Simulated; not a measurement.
**CH5BO: molecular dynamics (part 1 of 4)**

The run: molecular dynamics of CH5BO. Method and program: RKS PBE/def2-SVP.

It belongs to a series of runs on one base structure; here: dynamics from the highest image of the converged band. Figures and captions count atoms from 1; the log counts them from 0 in places.

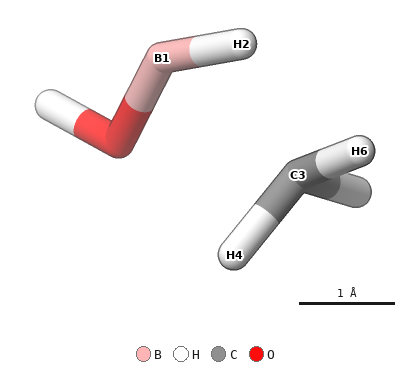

The structure as given in the input (stick view, seen at a tilt; atoms are numbered from 1 in the order of the input).

**Input**
```yaml
crystal:
  periodic: [false, false, false]
  atoms:
    - { symbol: B, position_ang: [-0.298471, 0.014733, 0.511446] }
    - { symbol: H, position_ang: [0.717019, 0.380686, 1.135491] }
    - { symbol: C, position_ang: [1.731899, 0.006849, 0.089455] }
    - { symbol: H, position_ang: [1.797674, -1.068773, -0.160561] }
    - { symbol: H, position_ang: [1.707878, 0.650958, -0.809733] }
    - { symbol: H, position_ang: [2.542708, 0.307601, 0.781521] }
    - { symbol: O, position_ang: [-0.699074, -0.527136, -0.651079] }
    - { symbol: H, position_ang: [-1.670033, -0.611718, -0.66814] }
basis:
  gaussian: { orbitals: def2-SVP }
hamiltonian:
  xc: pbe
md:
  timestep: 0.5
  n_steps: 200
  ensemble: nve
  temperature: 100.0
  initial_velocities: maxwell_boltzmann
  seed: 10550
```

Run on 1 thread of Intel Xeon (Granite Rapids), 32 GiB of memory available, shared host.

Launched with:
```bash
dft run input.yaml --threads 1 --pin off --max-ram 2048MiB --backend cpu --events-out ev --progress --plain --runs-dir out
```

**Output**
```
Engine: dft, x86_64-unknown-linux-gnu
Functional definition: PBE
  parameter kappa = 0.804
  parameter beta = 0.06672455060314922
  exchange = pbe_x(kappa = kappa, mu = beta*pi^2/3)
  correlation = pbe_c(beta = beta)
745 factors; their error is unknown
mean field evaluation 1: about -3820.6040 eV, gradient 6.8e1 eV
mean field evaluation 2: about -3790.8171 eV, gradient 1.2e2 eV
mean field evaluation 4: about -3830.9002 eV, gradient 1.4e1 eV
mean field evaluation 8: about -3831.3136 eV, gradient 1.0e-1 eV
mean field evaluation 16: about -3831.2885 eV, gradient 7.7e-5 eV
mean field -3831.28853722 eV, -140.7972568023 hartree, gradient 1.9e-5 eV, S^2 0.000000; 0 other end points of the search recorded, 0 dependent functions left out
the calculation of the forces begins
reference -3831.28856673 eV, -140.7972578867 hartree; 12, 12 occupied and 55, 55 virtual orbitals, 745 factors
md step     0: t =     0.00 fs  T =   100.0 K  F+E_penalty+E_count = -3831.28853722 eV  E_kin = 0.077556 eV  conserved = -3831.21098122 eV  (26 SCF iters)
these checks for a lower state are left out or cut short: starts, cluster_reference, orbital_swaps, neighbouring_geometries, increment
745 factors; their error is unknown
mean field -3831.28705177 eV, -140.7972022128 hartree, gradient 1.2e-5 eV, S^2 0.000000; 0 other end points of the search recorded, 0 dependent functions left out
the calculation of the forces begins
reference -3831.28708127 eV, -140.7972032969 hartree; 12, 12 occupied and 55, 55 virtual orbitals, 745 factors
md step     1: t =     0.50 fs  T =    98.1 K  F+E_penalty+E_count = -3831.28705177 eV  E_kin = 0.076090 eV  conserved = -3831.21096169 eV  (30 SCF iters)
[... from here on the SCF iterations and repeated set-up lines of each step are left out, up to the last step ...]
md step     2: t =     1.00 fs  T =    93.3 K  F+E_penalty+E_count = -3831.28323050 eV  E_kin = 0.072323 eV  conserved = -3831.21090717 eV  (30 SCF iters)
md step     3: t =     1.50 fs  T =    86.5 K  F+E_penalty+E_count = -3831.27792936 eV  E_kin = 0.067095 eV  conserved = -3831.21083431 eV  (30 SCF iters)
md step     4: t =     2.00 fs  T =    79.3 K  F+E_penalty+E_count = -3831.27228724 eV  E_kin = 0.061520 eV  conserved = -3831.21076761 eV  (30 SCF iters)
md step     5: t =     2.50 fs  T =    73.0 K  F+E_penalty+E_count = -3831.26734309 eV  E_kin = 0.056613 eV  conserved = -3831.21073049 eV  (30 SCF iters)
md step     6: t =     3.00 fs  T =    68.3 K  F+E_penalty+E_count = -3831.26367685 eV  E_kin = 0.052942 eV  conserved = -3831.21073458 eV  (29 SCF iters)
md step     7: t =     3.50 fs  T =    65.1 K  F+E_penalty+E_count = -3831.26123135 eV  E_kin = 0.050457 eV  conserved = -3831.21077424 eV  (30 SCF iters)
md step     8: t =     4.00 fs  T =    62.6 K  F+E_penalty+E_count = -3831.25939598 eV  E_kin = 0.048566 eV  conserved = -3831.21082985 eV  (30 SCF iters)
md step     9: t =     4.50 fs  T =    59.9 K  F+E_penalty+E_count = -3831.25730731 eV  E_kin = 0.046430 eV  conserved = -3831.21087696 eV  (30 SCF iters)
md step    10: t =     5.00 fs  T =    55.9 K  F+E_penalty+E_count = -3831.25422680 eV  E_kin = 0.043330 eV  conserved = -3831.21089661 eV  (30 SCF iters)
md step    11: t =     5.50 fs  T =    50.2 K  F+E_penalty+E_count = -3831.24983760 eV  E_kin = 0.038956 eV  conserved = -3831.21088159 eV  (31 SCF iters)
md step    12: t =     6.00 fs  T =    43.2 K  F+E_penalty+E_count = -3831.24436167 eV  E_kin = 0.033524 eV  conserved = -3831.21083730 eV  (30 SCF iters)
md step    13: t =     6.50 fs  T =    35.7 K  F+E_penalty+E_count = -3831.23848250 eV  E_kin = 0.027705 eV  conserved = -3831.21077763 eV  (30 SCF iters)
md step    14: t =     7.00 fs  T =    28.9 K  F+E_penalty+E_count = -3831.23312879 eV  E_kin = 0.022409 eV  conserved = -3831.21072023 eV  (30 SCF iters)
md step    15: t =     7.50 fs  T =    23.9 K  F+E_penalty+E_count = -3831.22919951 eV  E_kin = 0.018519 eV  conserved = -3831.21068076 eV  (30 SCF iters)
md step    16: t =     8.00 fs  T =    21.5 K  F+E_penalty+E_count = -3831.22731444 eV  E_kin = 0.016645 eV  conserved = -3831.21066943 eV  (30 SCF iters)
md step    17: t =     8.50 fs  T =    21.9 K  F+E_penalty+E_count = -3831.22765123 eV  E_kin = 0.016962 eV  conserved = -3831.21068875 eV  (26 SCF iters)
md step    18: t =     9.00 fs  T =    24.7 K  F+E_penalty+E_count = -3831.22990511 eV  E_kin = 0.019172 eV  conserved = -3831.21073312 eV  (30 SCF iters)
md step    19: t =     9.50 fs  T =    29.1 K  F+E_penalty+E_count = -3831.23337820 eV  E_kin = 0.022588 eV  conserved = -3831.21079013 eV  (30 SCF iters)
md step    20: t =    10.00 fs  T =    34.0 K  F+E_penalty+E_count = -3831.23717713 eV  E_kin = 0.026334 eV  conserved = -3831.21084337 eV  (30 SCF iters)
md step    21: t =    10.50 fs  T =    38.2 K  F+E_penalty+E_count = -3831.24047314 eV  E_kin = 0.029597 eV  conserved = -3831.21087653 eV  (30 SCF iters)
md step    22: t =    11.00 fs  T =    41.1 K  F+E_penalty+E_count = -3831.24275709 eV  E_kin = 0.031879 eV  conserved = -3831.21087853 eV  (31 SCF iters)
md step    23: t =    11.50 fs  T =    42.8 K  F+E_penalty+E_count = -3831.24400907 eV  E_kin = 0.033161 eV  conserved = -3831.21084832 eV  (30 SCF iters)
md step    24: t =    12.00 fs  T =    43.7 K  F+E_penalty+E_count = -3831.24470887 eV  E_kin = 0.033912 eV  conserved = -3831.21079725 eV  (30 SCF iters)
md step    25: t =    12.50 fs  T =    45.0 K  F+E_penalty+E_count = -3831.24565479 eV  E_kin = 0.034908 eV  conserved = -3831.21074650 eV  (30 SCF iters)
md step    26: t =    13.00 fs  T =    47.6 K  F+E_penalty+E_count = -3831.24763424 eV  E_kin = 0.036915 eV  conserved = -3831.21071908 eV  (30 SCF iters)
md step    27: t =    13.50 fs  T =    52.0 K  F+E_penalty+E_count = -3831.25107066 eV  E_kin = 0.040341 eV  conserved = -3831.21072942 eV  (30 SCF iters)
md step    28: t =    14.00 fs  T =    58.1 K  F+E_penalty+E_count = -3831.25580454 eV  E_kin = 0.045029 eV  conserved = -3831.21077577 eV  (30 SCF iters)
md step    29: t =    14.50 fs  T =    64.8 K  F+E_penalty+E_count = -3831.26111797 eV  E_kin = 0.050277 eV  conserved = -3831.21084141 eV  (30 SCF iters)
md step    30: t =    15.00 fs  T =    71.0 K  F+E_penalty+E_count = -3831.26599224 eV  E_kin = 0.055090 eV  conserved = -3831.21090204 eV  (30 SCF iters)
md step    31: t =    15.50 fs  T =    75.5 K  F+E_penalty+E_count = -3831.26948177 eV  E_kin = 0.058545 eV  conserved = -3831.21093650 eV  (30 SCF iters)
md step    32: t =    16.00 fs  T =    77.5 K  F+E_penalty+E_count = -3831.27104374 eV  E_kin = 0.060109 eV  conserved = -3831.21093431 eV  (30 SCF iters)
md step    33: t =    16.50 fs  T =    77.1 K  F+E_penalty+E_count = -3831.27070567 eV  E_kin = 0.059808 eV  conserved = -3831.21089776 eV  (30 SCF iters)
md step    34: t =    17.00 fs  T =    75.0 K  F+E_penalty+E_count = -3831.26903523 eV  E_kin = 0.058196 eV  conserved = -3831.21083909 eV  (30 SCF iters)
md step    35: t =    17.50 fs  T =    72.4 K  F+E_penalty+E_count = -3831.26695231 eV  E_kin = 0.056177 eV  conserved = -3831.21077527 eV  (27 SCF iters)
md step    36: t =    18.00 fs  T =    70.6 K  F+E_penalty+E_count = -3831.26546336 eV  E_kin = 0.054741 eV  conserved = -3831.21072248 eV  (30 SCF iters)
md step    37: t =    18.50 fs  T =    70.5 K  F+E_penalty+E_count = -3831.26540491 eV  E_kin = 0.054713 eV  conserved = -3831.21069181 eV  (30 SCF iters)
md step    38: t =    19.00 fs  T =    73.0 K  F+E_penalty+E_count = -3831.26726653 eV  E_kin = 0.056580 eV  conserved = -3831.21068665 eV  (31 SCF iters)
md step    39: t =    19.50 fs  T =    77.9 K  F+E_penalty+E_count = -3831.27113575 eV  E_kin = 0.060434 eV  conserved = -3831.21070208 eV  (30 SCF iters)
md step    40: t =    20.00 fs  T =    85.2 K  F+E_penalty+E_count = -3831.27677541 eV  E_kin = 0.066049 eV  conserved = -3831.21072619 eV  (30 SCF iters)
md step    41: t =    20.50 fs  T =    94.2 K  F+E_penalty+E_count = -3831.28381362 eV  E_kin = 0.073071 eV  conserved = -3831.21074275 eV  (30 SCF iters)
md step    42: t =    21.00 fs  T =   104.8 K  F+E_penalty+E_count = -3831.29200219 eV  E_kin = 0.081267 eV  conserved = -3831.21073498 eV  (31 SCF iters)
md step    43: t =    21.50 fs  T =   117.1 K  F+E_penalty+E_count = -3831.30148252 eV  E_kin = 0.090793 eV  conserved = -3831.21068987 eV  (30 SCF iters)
md step    44: t =    22.00 fs  T =   132.0 K  F+E_penalty+E_count = -3831.31298992 eV  E_kin = 0.102388 eV  conserved = -3831.21060226 eV  (29 SCF iters)
md step    45: t =    22.50 fs  T =   151.4 K  F+E_penalty+E_count = -3831.32793223 eV  E_kin = 0.117455 eV  conserved = -3831.21047753 eV  (29 SCF iters)
md step    46: t =    23.00 fs  T =   177.9 K  F+E_penalty+E_count = -3831.34830484 eV  E_kin = 0.137974 eV  conserved = -3831.21033048 eV  (29 SCF iters)
md step    47: t =    23.50 fs  T =   214.4 K  F+E_penalty+E_count = -3831.37645804 eV  E_kin = 0.166277 eV  conserved = -3831.21018078 eV  (29 SCF iters)
md step    48: t =    24.00 fs  T =   264.0 K  F+E_penalty+E_count = -3831.41479751 eV  E_kin = 0.204753 eV  conserved = -3831.21004435 eV  (30 SCF iters)
md step    49: t =    24.50 fs  T =   329.6 K  F+E_penalty+E_count = -3831.46554740 eV  E_kin = 0.255622 eV  conserved = -3831.20992521 eV  (29 SCF iters)
md step    50: t =    25.00 fs  T =   413.7 K  F+E_penalty+E_count = -3831.53069350 eV  E_kin = 0.320879 eV  conserved = -3831.20981435 eV  (29 SCF iters)
md step    51: t =    25.50 fs  T =   518.9 K  F+E_penalty+E_count = -3831.61213488 eV  E_kin = 0.402440 eV  conserved = -3831.20969497 eV  (30 SCF iters)
md step    52: t =    26.00 fs  T =   647.8 K  F+E_penalty+E_count = -3831.71196012 eV  E_kin = 0.502406 eV  conserved = -3831.20955441 eV  (28 SCF iters)
md step    53: t =    26.50 fs  T =   803.6 K  F+E_penalty+E_count = -3831.83267304 eV  E_kin = 0.623276 eV  conserved = -3831.20939704 eV  (28 SCF iters)
md step    54: t =    27.00 fs  T =   990.2 K  F+E_penalty+E_count = -3831.97717729 eV  E_kin = 0.767923 eV  conserved = -3831.20925386 eV  (27 SCF iters)
md step    55: t =    27.50 fs  T =  1211.0 K  F+E_penalty+E_count = -3832.14837941 eV  E_kin = 0.939193 eV  conserved = -3831.20918628 eV  (28 SCF iters)
md step    56: t =    28.00 fs  T =  1468.7 K  F+E_penalty+E_count = -3832.34836067 eV  E_kin = 1.139079 eV  conserved = -3831.20928127 eV  (28 SCF iters)
md step    57: t =    28.50 fs  T =  1763.3 K  F+E_penalty+E_count = -3832.57719160 eV  E_kin = 1.367557 eV  conserved = -3831.20963421 eV  (28 SCF iters)
md step    58: t =    29.00 fs  T =  2090.5 K  F+E_penalty+E_count = -3832.83163183 eV  E_kin = 1.621316 eV  conserved = -3831.21031605 eV  (28 SCF iters)
md step    59: t =    29.50 fs  T =  2440.6 K  F+E_penalty+E_count = -3833.10415739 eV  E_kin = 1.892829 eV  conserved = -3831.21132791 eV  (29 SCF iters)
md step    60: t =    30.00 fs  T =  2798.4 K  F+E_penalty+E_count = -3833.38289745 eV  E_kin = 2.170328 eV  conserved = -3831.21256988 eV  (29 SCF iters)
md step    61: t =    30.50 fs  T =  3144.8 K  F+E_penalty+E_count = -3833.65287333 eV  E_kin = 2.439016 eV  conserved = -3831.21385714 eV  (29 SCF iters)
md step    62: t =    31.00 fs  T =  3459.9 K  F+E_penalty+E_count = -3833.89833797 eV  E_kin = 2.683349 eV  conserved = -3831.21498875 eV  (29 SCF iters)
md step    63: t =    31.50 fs  T =  3725.8 K  F+E_penalty+E_count = -3834.10536995 eV  E_kin = 2.889549 eV  conserved = -3831.21582119 eV  (27 SCF iters)
md step    64: t =    32.00 fs  T =  3929.4 K  F+E_penalty+E_count = -3834.26377546 eV  E_kin = 3.047472 eV  conserved = -3831.21630307 eV  (30 SCF iters)
md step    65: t =    32.50 fs  T =  4063.4 K  F+E_penalty+E_count = -3834.36783526 eV  E_kin = 3.151374 eV  conserved = -3831.21646099 eV  (29 SCF iters)
md step    66: t =    33.00 fs  T =  4125.6 K  F+E_penalty+E_count = -3834.41603000 eV  E_kin = 3.199666 eV  conserved = -3831.21636438 eV  (28 SCF iters)
md step    67: t =    33.50 fs  T =  4118.4 K  F+E_penalty+E_count = -3834.41017942 eV  E_kin = 3.194086 eV  conserved = -3831.21609311 eV  (27 SCF iters)
md step    68: t =    34.00 fs  T =  4047.0 K  F+E_penalty+E_count = -3834.35441893 eV  E_kin = 3.138696 eV  conserved = -3831.21572284 eV  (29 SCF iters)
md step    69: t =    34.50 fs  T =  3918.4 K  F+E_penalty+E_count = -3834.25424510 eV  E_kin = 3.038935 eV  conserved = -3831.21531012 eV  (29 SCF iters)
md step    70: t =    35.00 fs  T =  3740.4 K  F+E_penalty+E_count = -3834.11579392 eV  E_kin = 2.900904 eV  conserved = -3831.21489040 eV  (29 SCF iters)
md step    71: t =    35.50 fs  T =  3521.2 K  F+E_penalty+E_count = -3833.94540879 eV  E_kin = 2.730930 eV  conserved = -3831.21447837 eV  (29 SCF iters)
md step    72: t =    36.00 fs  T =  3269.2 K  F+E_penalty+E_count = -3833.74949640 eV  E_kin = 2.535432 eV  conserved = -3831.21406485 eV  (29 SCF iters)
md step    73: t =    36.50 fs  T =  2992.8 K  F+E_penalty+E_count = -3833.53470067 eV  E_kin = 2.321080 eV  conserved = -3831.21362026 eV  (27 SCF iters)
md step    74: t =    37.00 fs  T =  2701.6 K  F+E_penalty+E_count = -3833.30833748 eV  E_kin = 2.095228 eV  conserved = -3831.21310905 eV  (29 SCF iters)
md step    75: t =    37.50 fs  T =  2406.5 K  F+E_penalty+E_count = -3833.07889558 eV  E_kin = 1.866390 eV  conserved = -3831.21250580 eV  (29 SCF iters)
md step    76: t =    38.00 fs  T =  2120.5 K  F+E_penalty+E_count = -3832.85638124 eV  E_kin = 1.644574 eV  conserved = -3831.21180767 eV  (29 SCF iters)
md step    77: t =    38.50 fs  T =  1858.3 K  F+E_penalty+E_count = -3832.65230414 eV  E_kin = 1.441257 eV  conserved = -3831.21104742 eV  (28 SCF iters)
md step    78: t =    39.00 fs  T =  1636.0 K  F+E_penalty+E_count = -3832.47911824 eV  E_kin = 1.268819 eV  conserved = -3831.21029916 eV  (29 SCF iters)
md step    79: t =    39.50 fs  T =  1469.1 K  F+E_penalty+E_count = -3832.34905611 eV  E_kin = 1.139388 eV  conserved = -3831.20966787 eV  (29 SCF iters)
md step    80: t =    40.00 fs  T =  1370.9 K  F+E_penalty+E_count = -3832.27251896 eV  E_kin = 1.063252 eV  conserved = -3831.20926715 eV  (28 SCF iters)
md step    81: t =    40.50 fs  T =  1350.2 K  F+E_penalty+E_count = -3832.25637078 eV  E_kin = 1.047181 eV  conserved = -3831.20918953 eV  (29 SCF iters)
md step    82: t =    41.00 fs  T =  1409.4 K  F+E_penalty+E_count = -3832.30256666 eV  E_kin = 1.093080 eV  conserved = -3831.20948674 eV  (29 SCF iters)
md step    83: t =    41.50 fs  T =  1543.7 K  F+E_penalty+E_count = -3832.40742033 eV  E_kin = 1.197254 eV  conserved = -3831.21016594 eV  (28 SCF iters)
md step    84: t =    42.00 fs  T =  1741.2 K  F+E_penalty+E_count = -3832.56157693 eV  E_kin = 1.350369 eV  conserved = -3831.21120793 eV  (27 SCF iters)
md step    85: t =    42.50 fs  T =  1982.8 K  F+E_penalty+E_count = -3832.75042410 eV  E_kin = 1.537811 eV  conserved = -3831.21261338 eV  (27 SCF iters)
md step    86: t =    43.00 fs  T =  2243.4 K  F+E_penalty+E_count = -3832.95434533 eV  E_kin = 1.739898 eV  conserved = -3831.21444762 eV  (27 SCF iters)
md step    87: t =    43.50 fs  T =  2490.4 K  F+E_penalty+E_count = -3833.14826392 eV  E_kin = 1.931425 eV  conserved = -3831.21683938 eV  (27 SCF iters)
md step    88: t =    44.00 fs  T =  2683.3 K  F+E_penalty+E_count = -3833.30081762 eV  E_kin = 2.081040 eV  conserved = -3831.21977775 eV  (28 SCF iters)
md step    89: t =    44.50 fs  T =  2777.3 K  F+E_penalty+E_count = -3833.37644966 eV  E_kin = 2.153942 eV  conserved = -3831.22250793 eV  (27 SCF iters)
md step    90: t =    45.00 fs  T =  2741.7 K  F+E_penalty+E_count = -3833.34900949 eV  E_kin = 2.126365 eV  conserved = -3831.22264431 eV  (28 SCF iters)
md step    91: t =    45.50 fs  T =  2604.8 K  F+E_penalty+E_count = -3833.23689522 eV  E_kin = 2.020186 eV  conserved = -3831.21670918 eV  (28 SCF iters)
md step    92: t =    46.00 fs  T =  2500.4 K  F+E_penalty+E_count = -3833.14487486 eV  E_kin = 1.939243 eV  conserved = -3831.20563203 eV  (27 SCF iters)
md step    93: t =    46.50 fs  T =  2622.8 K  F+E_penalty+E_count = -3833.23488566 eV  E_kin = 2.034173 eV  conserved = -3831.20071245 eV  (25 SCF iters)
md step    94: t =    47.00 fs  T =  3042.9 K  F+E_penalty+E_count = -3833.57063081 eV  E_kin = 2.359942 eV  conserved = -3831.21068931 eV  (26 SCF iters)
md step    95: t =    47.50 fs  T =  3594.0 K  F+E_penalty+E_count = -3834.01269027 eV  E_kin = 2.787328 eV  conserved = -3831.22536256 eV  (27 SCF iters)
md step    96: t =    48.00 fs  T =  4019.2 K  F+E_penalty+E_count = -3834.34876868 eV  E_kin = 3.117124 eV  conserved = -3831.23164429 eV  (27 SCF iters)
md step    97: t =    48.50 fs  T =  4178.5 K  F+E_penalty+E_count = -3834.46968475 eV  E_kin = 3.240709 eV  conserved = -3831.22897563 eV  (27 SCF iters)
md step    98: t =    49.00 fs  T =  4085.3 K  F+E_penalty+E_count = -3834.39124853 eV  E_kin = 3.168384 eV  conserved = -3831.22286454 eV  (27 SCF iters)
md step    99: t =    49.50 fs  T =  3827.3 K  F+E_penalty+E_count = -3834.18553142 eV  E_kin = 2.968282 eV  conserved = -3831.21724927 eV  (29 SCF iters)
md step   100: t =    50.00 fs  T =  3495.4 K  F+E_penalty+E_count = -3833.92435851 eV  E_kin = 2.710927 eV  conserved = -3831.21343157 eV  (29 SCF iters)
md step   101: t =    50.50 fs  T =  3154.5 K  F+E_penalty+E_count = -3833.65781490 eV  E_kin = 2.446509 eV  conserved = -3831.21130632 eV  (29 SCF iters)
md step   102: t =    51.00 fs  T =  2840.7 K  F+E_penalty+E_count = -3833.41352230 eV  E_kin = 2.203145 eV  conserved = -3831.21037697 eV  (29 SCF iters)
md step   103: t =    51.50 fs  T =  2569.2 K  F+E_penalty+E_count = -3833.20269166 eV  E_kin = 1.992534 eV  conserved = -3831.21015760 eV  (29 SCF iters)
md step   104: t =    52.00 fs  T =  2342.0 K  F+E_penalty+E_count = -3833.02664789 eV  E_kin = 1.816361 eV  conserved = -3831.21028687 eV  (29 SCF iters)
md step   105: t =    52.50 fs  T =  2155.0 K  F+E_penalty+E_count = -3832.88185759 eV  E_kin = 1.671322 eV  conserved = -3831.21053516 eV  (28 SCF iters)
md step   106: t =    53.00 fs  T =  2001.7 K  F+E_penalty+E_count = -3832.76321196 eV  E_kin = 1.552436 eV  conserved = -3831.21077629 eV  (29 SCF iters)
md step   107: t =    53.50 fs  T =  1875.9 K  F+E_penalty+E_count = -3832.66586055 eV  E_kin = 1.454903 eV  conserved = -3831.21095712 eV  (30 SCF iters)
md step   108: t =    54.00 fs  T =  1772.8 K  F+E_penalty+E_count = -3832.58600130 eV  E_kin = 1.374933 eV  conserved = -3831.21106855 eV  (30 SCF iters)
```

The PBE/def2-SVP dynamics run behind this (8 atoms in its input) needed 2.2 min of wall time on one thread of Intel Xeon 6975P-C (Granite Rapids). The machine was shared, and the program was a development build.
